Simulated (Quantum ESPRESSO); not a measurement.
# Band gap under strain: 1T-SiS₂ monolayer

Runs of 1T-SiS₂ monolayer, by PBE in Quantum ESPRESSO; each point is a run of its own.

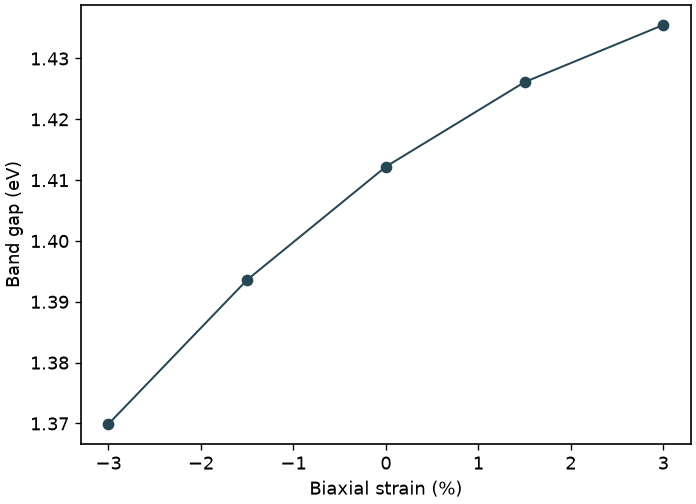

The gap is 1.41 eV in the starting cell, from which the strain counts, 1.37 eV at −3 % and 1.44 eV at +3 %. The gaps are taken between the mesh's k-points, so a finer mesh can make them a little smaller.

| Biaxial strain (%) | Band gap (eV) |
| --- | --- |
| −3 | 1.37 |
| −1.5 | 1.39 |
| 0 | 1.41 |
| 1.5 | 1.43 |
| 3 | 1.44 |

Unless a measurement is named, the values are calculated.

Run time: 3.3 min on 2 MPI ranks of Arm Neoverse V1, shared host (Quantum ESPRESSO, whole script of 5 runs, PBE, SiS2, k-mesh 12×12×1, cutoff 40 Ry).

[This study's Quantum ESPRESSO runs used version 7.5.]
